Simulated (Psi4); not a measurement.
Si2H6O2: single-point calculation

Si2H6O2, SMILES O[SiH2][SiH2]O, computed with MP2/def2-TZVPD, RHF (Psi4 1.11).

The geometry comes from this level: PBE0-D4/def2-TZVP.

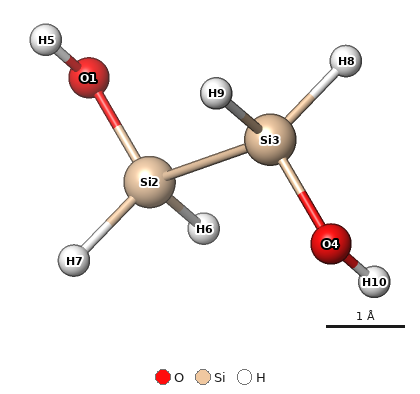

Figure 1. The input geometry (ball-and-stick view, seen at a tilt; atoms are numbered from 1 in the order of the input).

**The input (h6o2si2.py)**
```python
import psi4

psi4.set_memory(1600000000)
psi4.set_num_threads(1)
psi4.core.set_output_file('output.dat', False)

mol = psi4.geometry("""
O     -1.023300     1.887700     1.029000
Si     0.114300     0.686000     0.959700
Si    -0.148600    -0.673600    -0.947700
O      0.987200    -1.877000    -1.014900
H     -1.013300     2.545500     0.332800
H     -0.079100    -0.112900     2.199100
H      1.498300     1.246700     0.986300
H     -1.533500    -1.232000    -0.975500
H      0.047500     0.124300    -2.187300
H      0.975700    -2.534100    -0.318000
symmetry c1
""")

psi4.set_options({
    'basis': 'def2-TZVPD',
    'reference': 'rhf',
    'puream': True,
    'scf_type': 'df',
    'num_frozen_docc': 12,
    'd_convergence': 0.0001,
    'e_convergence': 0.0001,
})

e, wfn = psi4.energy("mp2", return_wfn=True)
print('E =', round(e, 9))
```

Hardware: 1 thread of Intel Xeon @ 2.60GHz (Ice Lake), 24 GiB of memory available, shared host.

Command:
```bash
python h6o2si2.py
```

**The program's output**
```
=> Loading Basis Set <=

    Name: DEF2-TZVPD
    Role: ORBITAL
    Keyword: BASIS

         ---------------------------------------------------------
                                   SCF
                              RHF Reference
                        1 Threads,   1525 MiB Core
         ---------------------------------------------------------

  ==> Geometry <==

    Molecular point group: c1
    Full point group: C1

    Geometry (in Angstrom), charge = 0, multiplicity = 1:

       Center              X                  Y                   Z               Mass
    ------------   -----------------  -----------------  -----------------  -----------------
         O           -1.005827599958     1.881786081779     1.022627619532    15.994914619570
         SI           0.131772400042     0.680086081779     0.953327619532    27.976926534650
         SI          -0.131127599958    -0.679513918221    -0.954072380468    27.976926534650
         O            1.004672400042    -1.882913918221    -1.021272380468    15.994914619570
         H           -0.995827599958     2.539586081779     0.326427619532     1.007825032230
         H           -0.061627599958    -0.118813918221     2.192727619532     1.007825032230
         H            1.515772400042     1.240786081779     0.979927619532     1.007825032230
         H           -1.516027599958    -1.237913918221    -0.981872380468     1.007825032230
         H            0.064972400042     0.118386081779    -2.193672380468     1.007825032230
         H            0.993172400042    -2.540013918221    -0.324372380468     1.007825032230

  Running in c1 symmetry.

  Rotational constants: A =      0.39339  B =      0.06599  C =      0.05925 [cm^-1]
  Rotational constants: A =  11793.67412  B =   1978.47046  C =   1776.20187 [MHz]
  Nuclear repulsion =  221.901739804016700

  Charge       = 0
  Multiplicity = 1
  Electrons    = 50
  Nalpha       = 25
  Nbeta        = 25

  ==> Algorithm <==

  SCF Algorithm Type is DF.
  DIIS enabled.
  MOM disabled.
  Fractional occupation disabled.
  Guess Type is SAD.
  Energy threshold   = 1.00e-04
  Density threshold  = 1.00e-04
  Integral threshold = 1.00e-12

  ==> Primary Basis <==

  Basis Set: DEF2-TZVPD
    Blend: DEF2-TZVPD
    Number of shells: 88
    Number of basis functions: 220
    Number of Cartesian functions: 244
    Spherical Harmonics?: true
    Max angular momentum: 3

   => Loading Basis Set <=

    Name: (DEF2-TZVPD AUX)
    Role: JKFIT
    Keyword: DF_BASIS_SCF

  ==> Integral Setup <==

  DFHelper Memory: AOs need 0.190 GiB; user supplied 1.118 GiB.
  SCF_SUBTYPE=INCORE selected. In-core MEM_DF algorithm will be used.
  Using in-core AOs.

  ==> MemDFJK: Density-Fitted J/K Matrices <==

    J tasked:                   Yes
    K tasked:                   Yes
    wK tasked:                   No
    Memory [MiB]:              1144
    Algorithm:                 Core
    Schwarz Cutoff:           1E-12
    Mask sparsity (%):       4.9959
    Fitting Condition:        1E-10

   => Auxiliary Basis Set <=

  Basis Set: (DEF2-TZVPD AUX)
    Blend: DEF2-UNIVERSAL-JKFIT
    Number of shells: 162
    Number of basis functions: 518
    Number of Cartesian functions: 616
    Spherical Harmonics?: true
    Max angular momentum: 4

  Minimum eigenvalue in the overlap matrix is 1.9500202390E-04.
  Reciprocal condition number of the overlap matrix is 2.0151895164E-05.
    Using symmetric orthogonalization.

  ==> Pre-Iterations <==

  SCF Guess: Superposition of Atomic Densities via on-the-fly atomic UHF (no occupation information).

   -------------------------
    Irrep   Nso     Nmo
   -------------------------
     A        220     220
   -------------------------
    Total     220     220
   -------------------------

  ==> Iterations <==

                           Total Energy        Delta E     RMS |[F,P]|

   @DF-RHF iter SAD:  -730.15187173598531   -7.30152e+02   0.00000e+00
   @DF-RHF iter   1:  -731.08025062354568   -9.28379e-01   2.97827e-03 DIIS/ADIIS
   @DF-RHF iter   2:  -731.19553647916598   -1.15286e-01   1.96675e-03 DIIS/ADIIS
   @DF-RHF iter   3:  -731.25769404257369   -6.21576e-02   2.22663e-04 DIIS/ADIIS
   @DF-RHF iter   4:  -731.25981501844763   -2.12098e-03   5.51238e-05 DIIS
   @DF-RHF iter   5:  -731.25998518902088   -1.70171e-04   1.17782e-05 DIIS
   @DF-RHF iter   6:  -731.25999641793624   -1.12289e-05   2.43705e-06 DIIS
  Energy and wave function converged.

  ==> Post-Iterations <==

    Orbital Energies [Eh]
    ---------------------

    Doubly Occupied:

       1A    -68.789136     2A    -68.789130     3A    -20.564647
       4A    -20.564632     5A     -6.136368     6A     -6.136228
       7A     -4.243122     8A     -4.243120     9A     -4.242904
      10A     -4.242846    11A     -4.242677    12A     -4.242173
      13A     -1.346697    14A     -1.346079    15A     -0.774249
      16A     -0.744860    17A     -0.659786    18A     -0.619365
      19A     -0.565558    20A     -0.553645    21A     -0.550696
      22A     -0.534772    23A     -0.476612    24A     -0.461622
      25A     -0.384308

    Virtual:

      26A      0.050618    27A      0.056195    28A      0.080147
      29A      0.102773    30A      0.105004    31A      0.109685
      32A      0.115278    33A      0.119107    34A      0.126294
      35A      0.126829    36A      0.152520    37A      0.160397
      38A      0.164856    39A      0.185985    40A      0.188433
      41A      0.197821    42A      0.204816    43A      0.207380
      44A      0.214454    45A      0.218311    46A      0.246136
      47A      0.246778    48A      0.254448    49A      0.270881
      50A      0.282378    51A      0.285016    52A      0.286607
      53A      0.301672    54A      0.306122    55A      0.308676
      56A      0.337599    57A      0.338474    58A      0.344858
      59A      0.360678    60A      0.367083    61A      0.373066
      62A      0.379698    63A      0.384016    64A      0.388458
      65A      0.399986    66A      0.413463    67A      0.425969
      68A      0.437638    69A      0.445448    70A      0.454979
      71A      0.461038    72A      0.491864    73A      0.494443
      74A      0.502085    75A      0.517790    76A      0.520636
      77A      0.532438    78A      0.552539    79A      0.560696
      80A      0.585372    81A      0.590199    82A      0.597189
      83A      0.607645    84A      0.610983    85A      0.622163
      86A      0.628934    87A      0.638630    88A      0.647211
      89A      0.670852    90A      0.688225    91A      0.703109
      92A      0.704146    93A      0.747252    94A      0.761662
      95A      0.773652    96A      0.783026    97A      0.789718
      98A      0.801012    99A      0.805828   100A      0.870569
     101A      0.881245   102A      0.926157   103A      0.932486
     104A      0.955599   105A      0.971378   106A      1.001701
     107A      1.032313   108A      1.038640   109A      1.050873
     110A      1.069764   111A      1.131922   112A      1.138160
     113A      1.213714   114A      1.231461   115A      1.257738
     116A      1.265686   117A      1.292314   118A      1.300704
     119A      1.351062   120A      1.370355   121A      1.380730
     122A      1.398746   123A      1.420933   124A      1.430481
     125A      1.431931   126A      1.459296   127A      1.471604
     128A      1.484428   129A      1.492933   130A      1.519384
     131A      1.595017   132A      1.610064   133A      1.615004
     134A      1.651252   135A      1.678833   136A      1.719580
     137A      1.784711   138A      1.811825   139A      1.817860
     140A      1.857613   141A      1.866775   142A      1.929441
     143A      1.936043   144A      1.952152   145A      1.963526
     146A      1.995132   147A      2.079930   148A      2.104276
     149A      2.108858   150A      2.223493   151A      2.237158
     152A      2.249019   153A      2.261794   154A      2.287954
     155A      2.304087   156A      2.325925   157A      2.343166
     158A      2.355189   159A      2.364195   160A      2.398110
     161A      2.460704   162A      2.526002   163A      2.546630
     164A      2.571378   165A      2.710973   166A      2.722560
     167A      2.789659   168A      2.816820   169A      2.825877
     170A      2.835642   171A      2.963474   172A      3.002919
     173A      3.208836   174A      3.216199   175A      3.252619
     176A      3.294480   177A      3.317147   178A      3.346280
     179A      3.354566   180A      3.397143   181A      3.470793
     182A      3.485203   183A      3.970255   184A      3.985894
     185A      4.316571   186A      4.321509   187A      5.595539
     188A      5.602643   189A      5.630259   190A      5.639874
     191A      5.704172   192A      5.713395   193A      5.721834
     194A      5.743366   195A      5.885494   196A      5.901054
     197A      5.935319   198A      5.938902   199A      6.747706
     200A      6.750593   201A      6.896342   202A      6.915266
     203A      6.926263   204A      6.959438   205A      7.014824
     206A      7.015110   207A      7.067169   208A      7.074224
     209A      7.148205   210A      7.149594   211A      7.213967
     212A      7.228609   213A      7.485465   214A      7.505941
     215A      7.587890   216A      7.593673   217A     11.803687
     218A     11.825060   219A     45.377115   220A     45.437885

    Final Occupation by Irrep:
              A
    DOCC [    25 ]
    NA   [    25 ]
    NB   [    25 ]

  @DF-RHF Final Energy:  -731.25999641793624

   => Energetics <=

    Nuclear Repulsion Energy =            221.9017398040166995
    One-Electron Energy =               -1455.4136773597861065
    Two-Electron Energy =                 502.2519411378332848
    Total Energy =                       -731.2599964179362360

Computation Completed

Properties will be evaluated at   0.000000,   0.000000,   0.000000 [a0]

Properties computed using the SCF density matrix

 Multipole Moments:

 ------------------------------------------------------------------------------------
     Multipole            Electronic (a.u.)      Nuclear  (a.u.)        Total (a.u.)
 ------------------------------------------------------------------------------------

 L = 1.  Multiply by 2.5417464519 to convert [e a0] to [Debye]
 Dipole X            :         -0.0009998            0.0004157           -0.0005840
 Dipole Y            :         -0.0012684            0.0018975            0.0006291
 Dipole Z            :          0.0006008           -0.0007918           -0.0001911
 Magnitude           :                                                    0.0008794

 ------------------------------------------------------------------------------------

	total time  =          3 seconds =       0.05 minutes

  //>>>>>>>>>>>>>>>>>>>>>>>>>>>>>>>>>>>//
  //               DFMP2               //
  //<<<<<<<<<<<<<<<<<<<<<<<<<<<<<<<<<<<//

   => Loading Basis Set <=

    Name: (DEF2-TZVPD AUX)
    Role: RIFIT
    Keyword: DF_BASIS_MP2

	 --------------------------------------------------------
	                          DF-MP2
	      2nd-Order Density-Fitted Moller-Plesset Theory
	              RMP2 Wavefunction,   1 Threads

	 --------------------------------------------------------

   => Auxiliary Basis Set <=

  Basis Set: (DEF2-TZVPD AUX)
    Blend: DEF2-TZVPD-RI
    Number of shells: 178
    Number of basis functions: 586
    Number of Cartesian functions: 718
    Spherical Harmonics?: true
    Max angular momentum: 4

	 --------------------------------------------------------
	                 NBF =   220, NAUX =   586
	 --------------------------------------------------------
	   CLASS    FOCC     OCC    AOCC    AVIR     VIR    FVIR
	   PAIRS      12      25      13     195     195       0
	 --------------------------------------------------------

	-----------------------------------------------------------
	 ==================> DF-MP2 Energies <====================
	-----------------------------------------------------------
	 Reference Energy          =    -731.2599964179362360 [Eh]
	 Singles Energy            =      -0.0000000000000000 [Eh]
	 Same-Spin Energy          =      -0.1631840242005343 [Eh]
	 Opposite-Spin Energy      =      -0.5529195326615208 [Eh]
	 Correlation Energy        =      -0.7161035568620551 [Eh]
	 Total Energy              =    -731.9760999747983305 [Eh]
	-----------------------------------------------------------
	 ================> DF-SCS-MP2 Energies <==================
	-----------------------------------------------------------
	 SCS Same-Spin Scale       =       0.3333333333333333 [-]
	 SCS Opposite-Spin Scale   =       1.2000000000000000 [-]
	 SCS Same-Spin Energy      =      -0.0543946747335114 [Eh]
	 SCS Opposite-Spin Energy  =      -0.6635034391938249 [Eh]
	 SCS Correlation Energy    =      -0.7178981139273364 [Eh]
	 SCS Total Energy          =    -731.9778945318636261 [Eh]
	-----------------------------------------------------------

	total time  =          1 seconds =       0.02 minutes
```

**Standard output**
```
E = -731.976099975
```

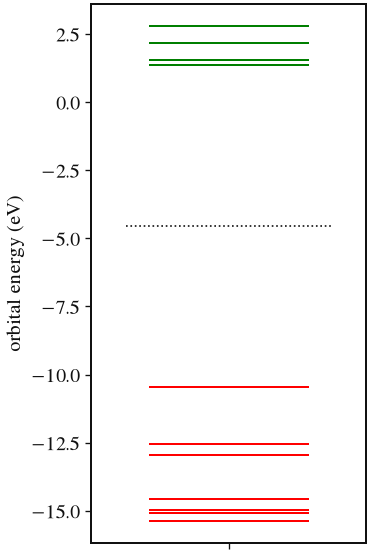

Figure 2. Orbital energies near the frontier (SCF reference); the dotted line parts filled from empty levels, and levels within 0.02 eV of each other stand side by side. Highest filled −10.46 eV, lowest empty 1.38 eV, 11.84 eV apart.

**Summary**

| quantity | value |
| --- | --- |
| outcome | converged |
| total energy | −731.976100 hartree |
| SCF energy | −731.259996 hartree |
| MP2 energy | −731.976100 hartree |
| correlation energy | −0.716104 hartree |
| basis functions | 220 |
| HOMO of the SCF reference | −10.46 eV |
| LUMO of the SCF reference | 1.38 eV |
| wall time | 5.4 s |
| peak memory | 0.44 GiB |
